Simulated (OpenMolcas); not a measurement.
## Excited-state calculation, with input and output: GeN2H4 (part 1 of 4)

System: GeN2H4, SMILES [NH2][Ge][NH2].
Method: CASPT2/ANO-RCC-VDZ, DKH2 (OpenMolcas 26.06).

Some settings of this run were made unusual or wrong on purpose. The geometry comes from this level: PBE0-D4/def2-TZVP.

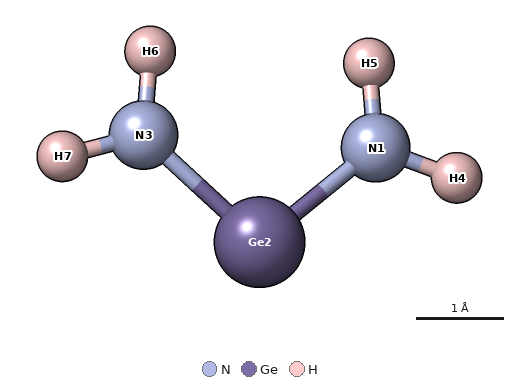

**Figure 1.** The input geometry (ball-and-stick view, seen at a tilt; atoms are numbered from 1 in the order of the input). Sticks mark near contacts. Bond lengths as drawn: Ge–N 1.83 Å and H–N 1.01 Å.

Input file:
```
&GATEWAY
  Coord=input.xyz
  Basis=ANO-RCC-VDZ
  Group=NoSym

&SEWARD

&RASSCF
  FileOrb=$CurrDir/step2.RasOrb
  Spin=1
  Nactel=4 0 0
  Inactive=23
  Ras2=3
  CIRoot=5 5 1
  OrbListing=Nothing

&CASPT2
  Multistate=all
  IPEA=3
```

File input.xyz:
```
7

N     -1.179700     0.092100    -0.683900
Ge    -0.069700    -1.237600    -0.102500
N      1.194700    -0.165000     0.665000
H     -2.029900    -0.124000    -1.176400
H     -1.047800     1.084700    -0.566600
H      1.191600     0.842500     0.702200
H      2.002000    -0.560700     1.116500
```

Launch command:
```bash
export MOLCAS_MEM=1860
pymolcas step13.inp > step13.log
```

The program's output:
```
--- Start Module: gateway ---

                                              &GATEWAY

                       available to each process: 1.9 GB of memory, 1 thread

++    Symmetry information:
      ---------------------

                    Character Table for C1

                             E
                    a        1  x, y, xy, Rz, z, xz, Ry, yz, Rx, I
--

++    Basis set information:
      ----------------------

      Basis set label: N.ANO-RCC...3S2P.

      Electronic valence basis set:
      ------------------
      Associated Effective Charge   7.000000 au
      Associated Actual Charge      7.000000 au
      Nuclear Model: Point charge

      Shell  nPrim  nBasis  Cartesian Spherical Contaminant
         s      14       3        X
         p       9       2        X

      Basis set label: GE.ANO-RCC...5S4P1D.

      Electronic valence basis set:
      ------------------
      Associated Effective Charge  32.000000 au
      Associated Actual Charge     32.000000 au
      Nuclear Model: Point charge

      Shell  nPrim  nBasis  Cartesian Spherical Contaminant
         s      20       5        X
         p      17       4        X
         d      11       1                 X

      Basis set label: N.ANO-RCC...3S2P.

      Electronic valence basis set:
      ------------------
      Associated Effective Charge   7.000000 au
      Associated Actual Charge      7.000000 au
      Nuclear Model: Point charge

      Shell  nPrim  nBasis  Cartesian Spherical Contaminant
         s      14       3        X
         p       9       2        X

      Basis set label: H.ANO-RCC...2S.

      Electronic valence basis set:
      ------------------
      Associated Effective Charge   1.000000 au
      Associated Actual Charge      1.000000 au
      Nuclear Model: Point charge

      Shell  nPrim  nBasis  Cartesian Spherical Contaminant
         s       8       2        X
--

++    Molecular structure info:
      -------------------------

                    ************************************************
                    **** Cartesian Coordinates / bohr, angstrom ****
                    ************************************************

     Center  Label                x              y              z                     x              y              z
        1      N1              -2.229310       0.174044      -1.292384             -1.179700       0.092100      -0.683900
        2      GE2             -0.131714      -2.338725      -0.193697             -0.069700      -1.237600      -0.102500
        3      N3               2.257656      -0.311805       1.256668              1.194700      -0.165000       0.665000
        4      H4              -3.835955      -0.234326      -2.223074             -2.029900      -0.124000      -1.176400
        5      H5              -1.980055       2.049786      -1.070719             -1.047800       1.084700      -0.566600
        6      H6               2.251798       1.592094       1.326966              1.191600       0.842500       0.702200
        7      H7               3.783232      -1.059569       2.109879              2.002000      -0.560700       1.116500

                    ***************************************
                    *    InterNuclear Distances / bohr    *
                    ***************************************

               1 N1            2 GE2           3 N3            4 H4            5 H5            6 H6
    1 N1       0.000000
    2 GE2      3.452684        0.000000
    3 N3       5.183298        3.452688        0.000000
    4 H4       1.901120        4.718927        7.017599        0.000000
    5 H5       1.905170        4.841958        5.380709        3.160610        0.000000
    6 H6       5.380723        4.841992        1.905205        7.280064        4.885381        0.000000
    7 H7       7.017681        4.719057        1.901185        8.803835        7.280094        3.160627

               7 H7
    7 H7       0.000000

                    *******************************************
                    *    InterNuclear Distances / angstrom    *
                    *******************************************

               1 N1            2 GE2           3 N3            4 H4            5 H5            6 H6
    1 N1       0.000000
    2 GE2      1.827082        0.000000
    3 N3       2.742883        1.827084        0.000000
    4 H4       1.006030        2.497148        3.713554        0.000000
    5 H5       1.008172        2.562254        2.847349        1.672523        0.000000
    6 H6       2.847356        2.562272        1.008191        3.852444        2.585232        0.000000
    7 H7       3.713597        2.497218        1.006064        4.658789        3.852460        1.672532

               7 H7
    7 H7       0.000000

                    **************************************
                    *    Valence Bond Angles / degree    *
                    **************************************
                          Atom centers                 Phi
                      4 H4       1 N1       5 H5       112.27
                      6 H6       3 N3       7 H7       112.27
--

            Nuclear Potential Energy            186.52241955 au

--- Stop Module: gateway /rc=_RC_ALL_IS_WELL_ ---

--- Start Module: seward ---

                                              &SEWARD

                       available to each process: 1.9 GB of memory, 1 thread

               SEWARD will generate:
                  Multipole Moment integrals up to order  2
                  Kinetic Energy integrals
                  Nuclear Attraction integrals (point charge)
                  One-Electron Hamiltonian integrals
                  Velocity integrals
                  Relativistic Douglas-Kroll-Hess integrals:
                    - Parametrization         : EXP
                    - DKH order of Hamiltonian: 2
                    - DKH order of Properties : 0
                         - multipole moment operators
                         - electric potential operators
                         - contact operators
                  Orbital angular momentum around ( -0.0861  -1.6275  -0.1385 )
                  Velocity quadrupole around ( -0.0861  -1.6275  -0.1385 )
                  Atomic mean-field integrals
                  Two-Electron Repulsion integrals

                   Integrals are discarded if absolute value <: 1.00E-14
                   Integral cutoff threshold is set to       <: 1.00E-16

            Nuclear Potential Energy            186.52241955 au

      Basis set specifications :
      Symmetry species         a
      Basis functions           48

--- Stop Module: seward /rc=_RC_ALL_IS_WELL_ ---
--- Module seward spent 3 seconds ---

--- Start Module: rasscf ---

                                              &RASSCF

                       available to each process: 1.9 GB of memory, 1 thread

      Header of the ONEINT file:
      --------------------------

      OrdInt status: non-squared

      Cartesian coordinates in angstrom:
      -----------------------------------------------------
      No.  Label        X            Y            Z
      -----------------------------------------------------
       1   N1        -1.17970000   0.09210000  -0.68390000
       2   GE2       -0.06970000  -1.23760000  -0.10250000
       3   N3         1.19470000  -0.16500000   0.66500000
       4   H4        -2.02990000  -0.12400000  -1.17640000
       5   H5        -1.04780000   1.08470000  -0.56660000
       6   H6         1.19160000   0.84250000   0.70220000
       7   H7         2.00200000  -0.56070000   1.11650000
      -----------------------------------------------------
      Nuclear repulsion energy =  186.52241955

++    Wave function specifications:
      -----------------------------

      Number of closed shell electrons          46
      Number of electrons in active shells       4
      Max number of holes in RAS1 space          0
      Max nr of electrons in RAS3 space          0
      Number of inactive orbitals               23
      Number of active orbitals                  3
      Number of secondary orbitals              22
      Spin quantum number                      0.0
      State symmetry                             1
--

++    Orbital specifications:
      -----------------------

      Symmetry species                           1
                                                 a
      Frozen orbitals                            0
      Inactive orbitals                         23
      Active orbitals                            3
      RAS1 orbitals                              0
      RAS2 orbitals                              3
      RAS3 orbitals                              0
      Secondary orbitals                        22
      Deleted orbitals                           0
      Number of basis functions                 48
--

++    CI expansion specifications:
      ----------------------------

      Number of CSFs                             6
      Number of spin combinations                6
      Number of determinants                     9
      Number of root(s) required                 5
      Root chosen for geometry opt.              5
      CI roots used                              1     2     3     4     5
      weights                                0.200 0.200 0.200 0.200 0.200
      highest root included in the CI            5
      max. size of the explicit Hamiltonian      6
--

++    Optimization specifications:
      ----------------------------

      RASSCF algorithm: Conventional
      Maximum number of macro iterations       200
      Maximum number of SX iterations          100
      Threshold for RASSCF energy            1.000E-08
      Threshold for max MO rotation          1.000E-01
      Threshold for max BLB element          1.000E-04
      Level shift parameter                  5.000E-01
      Make Quasi-Newton update
--

      The MO-coefficients are taken from the file:
      step2.RasOrb
      Title: RASSCF average (pseudo-natural) orbitals

      Total molecular charge    0.00

      ************************************************************************************************************************
      *                                            Wave function control section                                             *
      ************************************************************************************************************************

                                         RASSCF iterations: Energy and convergence statistics
                                         ----------------------------------------------------

          iter iter root      energy       change     param      element    value   shift minimum  type update hh:mm:ss
 Nr of preliminary CI iterations:   1
      Total energies have been shifted. Add                -2000.00 au
        1   1    3    0  -208.06433474    0.00E+00   1.03E-05   22  25 1 -5.78E-06   0.32   0.00    SX    NO    0:00:00
        2   1    3    0  -208.06433474   -2.57E-10   7.44E-06   22  25 1 -4.17E-06   0.32   0.00    SX    NO    0:00:00
        3   1    2    0  -208.06433474   -9.96E-11   5.51E-06   22  25 1 -3.09E-06   0.32   0.00    SX    NO    0:00:00
        4   1    2    0  -208.06433474   -4.77E-11   4.02E-06   22  25 1 -2.25E-06   0.32   0.00    SX    NO    0:00:00
      Convergence after  4 iterations
        5   1    2    0  -208.06433474   -2.09E-11   4.02E-06   22  25 1 -1.65E-06   0.32   0.00    SX    NO    0:00:00

      ************************************************************************************************************************
                                                      Wave function printout:
                       occupation of active orbitals, and spin coupling of open shells (u,d: Spin up or down)
      ************************************************************************************************************************

      Note: transformation to natural orbitals
      has been made, which may change the order of the CSFs.

      printout of CI-coefficients larger than  0.05 for root  1
      energy=   -2208.325586
      conf/sym  111     Coeff  Weight
             1  220  -0.94135 0.88613
             3  202   0.09337 0.00872
             4  u2d  -0.32268 0.10412

      printout of CI-coefficients larger than  0.05 for root  2
      energy=   -2208.105262
      conf/sym  111     Coeff  Weight
             2  2ud   0.96791 0.93684
             5  ud2   0.24807 0.06154

      printout of CI-coefficients larger than  0.05 for root  3
      energy=   -2208.086261
      conf/sym  111     Coeff  Weight
             1  220   0.31709 0.10055
             3  202  -0.06731 0.00453
             4  u2d  -0.94570 0.89435

      printout of CI-coefficients larger than  0.05 for root  4
      energy=   -2207.911564
      conf/sym  111     Coeff  Weight
             2  2ud  -0.24800 0.06150
             5  ud2   0.96853 0.93805

      printout of CI-coefficients larger than  0.05 for root  5
      energy=   -2207.893001
      conf/sym  111     Coeff  Weight
             1  220   0.11067 0.01225
             3  202   0.99288 0.98582

      Natural orbitals and occupation numbers for root  1
      sym 1:   1.992186   1.982406   0.025408

      Natural orbitals and occupation numbers for root  2
      sym 1:   1.999994   0.999761   1.000245

      Natural orbitals and occupation numbers for root  3
      sym 1:   1.436831   1.990863   0.572307

      Natural orbitals and occupation numbers for root  4
      sym 1:   1.010201   0.989800   1.999999

      Natural orbitals and occupation numbers for root  5
      sym 1:   1.999302   0.027065   1.973633

      ************************************************************************************************************************
      *                                                    Final results                                                     *
      ************************************************************************************************************************

++    Final optimization conditions:
      ------------------------------

      Average CI energy                           -2208.06433474
      RASSCF energy for state  5                  -2207.89300066
      Super-CI energy                                -0.00000000
      RASSCF energy change                           -0.00000000
      Max change in MO coefficients              -3.158E-06
      Max non-diagonal density matrix element     4.016E-06
      Maximum BLB matrix element                 -1.650E-06
      (orbital pair  22,  25 in symmetry   1)
      Norm of electronic gradient            2.014E-01
--

      Final state energy(ies):
      ------------------------

::    RASSCF root number  1 Total energy:  -2208.32558587
::    RASSCF root number  2 Total energy:  -2208.10526250
::    RASSCF root number  3 Total energy:  -2208.08626108
::    RASSCF root number  4 Total energy:  -2207.91156360
::    RASSCF root number  5 Total energy:  -2207.89300066
      Von Neumann Entropy (Root   1) =  0.09828

      Mulliken population analysis for root number:  1
      -----------------------------------------------

++    Molecular charges:
      ------------------

      Mulliken charges per centre
      ---------------------------

                N1      GE2     N3      H4      H5      H6      H7
      Total    8.0433 30.9488  8.0217  0.7356  0.7357  0.7606  0.7544

      N-E     -1.0433  1.0512 -1.0217  0.2644  0.2643  0.2394  0.2456

      Total electronic charge=   50.000000

      Total            charge=   -0.000000
--

      Expectation values of various properties for root number:  1
      -----------------------------------------------------------

++    Molecular properties:
      ---------------------

      Charge (e):
                      =   -0.0000
      Dipole Moment (debye):
      Origin of the operator (angstrom)=   -0.0455   -0.8612   -0.0733
                   X=  1.9789E-01               Y=  9.6334E-01               Z=  1.6631E-01           Total=  9.9742E-01
      Quadrupole Moment (debye*angstrom):
      Origin of the operator (angstrom)=   -0.0455   -0.8612   -0.0733
                  XX= -2.7469E+01              XY= -9.7519E-01              XZ=  2.3529E+00              YY= -2.8906E+01
                  YZ= -4.3994E-01              ZZ= -3.0309E+01
      In traceless form (debye*angstrom)
                  XX=  2.1386E+00              XY= -1.4628E+00              XZ=  3.5293E+00              YY= -1.6994E-02
                  YZ= -6.5991E-01              ZZ= -2.1216E+00
--

      LoProp population analysis for root number:  1
      -----------------------------------------------

++    LoProp analysis:
      ----------------

++    Static properties:
      ------------------

      LoProp Charges per center

                   N1       GE2      N3       H4       H5       H6       H7
      Nuclear      7.0000  32.0000   7.0000   1.0000   1.0000   1.0000   1.0000
      Electronic  -7.7398 -31.4046  -7.7223  -0.7671  -0.7779  -0.8023  -0.7860

      Total       -0.7398   0.5954  -0.7223   0.2329   0.2221   0.1977   0.2140
--

      Natural Bond Order analysis for root number:  1
```

The OpenMolcas run behind this (7 atoms in its input) took 6.9 s of wall time on one thread of Intel Xeon Platinum 8375C (Ice Lake). The host was shared with other jobs, which can slow a run.
